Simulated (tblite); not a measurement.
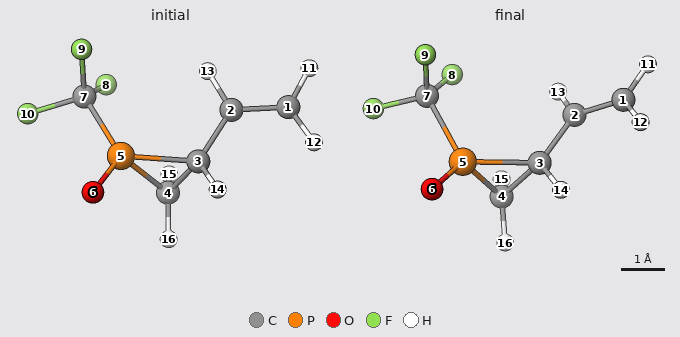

The structure of C$_{5}$H$_{6}$F$_{3}$OP before (left) and after (right) a relaxation, at one scale.

A ball-and-stick model, seen face on.

These are results of GFN2-xTB geometry optimisation, gas phase in tblite 0.8.0, not measurements. 

Summarise the run.

Answer. After 76 geometry steps the energy has fallen by 0.791 eV. H13 moves most after the best rigid fit: 0.95 Å. By element the largest moves are H 0.95 Å, F 0.40 Å, C 0.32 Å, P 0.15 Å, O 0.13 Å. Among the contacts that change: P5–C7 1.794 → 1.884 Å, C7–F10 1.401 → 1.333 Å, C7–F8 1.392 → 1.333 Å, C3–C4 1.515 → 1.572 Å. Among the angles between lasting bonds that change: C3–P5–O6 115.4° → 127.0°, C4–P5–O6 116.9° → 127.1°, C2–C3–P5 118.6° → 126.2°. Groups turn about C2–C3 by about 40°.

Time and hardware: the GFN2-xTB geometry optimisation behind this (16 atoms in its input) took 0.46 s of wall time on one thread of Arm Neoverse V2, with a peak memory of 0.18 GiB. The host was shared, so the time is rough.
